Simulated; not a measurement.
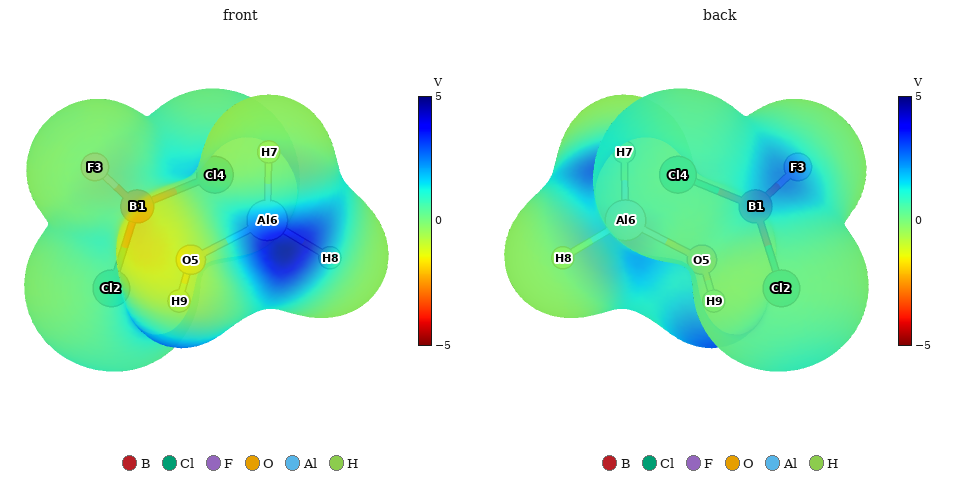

BCl2F···AlH3O. The electrostatic potential painted on the density surface at 0.004 e/bohr³, seen from the front and from behind; the colour scale runs from red (negative) to blue (positive).

Not at a stationary point (largest force 1.2 eV/Å).

These are results of RKS PBE/def2-SVP, not measurements.

| atom | x (Å) | y (Å) | z (Å) |
| --- | --- | --- | --- |
| B | 0.1932 | 0.1290 | 0.0464 |
| Cl | -0.4100 | 0.7784 | 1.6415 |
| F | 1.4833 | 0.0911 | -0.1967 |
| Cl | -0.9708 | -0.1467 | -1.2898 |
| O | -0.1608 | -2.2745 | 0.9664 |
| Al | -1.0308 | -2.9162 | -0.4124 |
| H | -0.0613 | -3.5407 | -1.5080 |
| H | -2.6206 | -3.0737 | -0.3786 |
| H | -0.5738 | -1.7917 | 1.7231 |

Where is the surface potential most negative and most positive?

The most negative region (about −1.6 V) lies over O5, the most positive (about +4.1 V) over Al6. Cl4 shows a σ-hole: about +1.1 V at the tip opposite its bond, against about +0.5 V on its flanks. O5 is a likely acceptor of a hydrogen bond.

The PBE/def2-SVP relaxation behind this (9 atoms in its input) took 61 s (wall time) on 2 threads of AMD EPYC 7R43 (Zen 3), with a peak memory of 0.19 GiB. The host was shared, so the time is rough. The program was a development build.
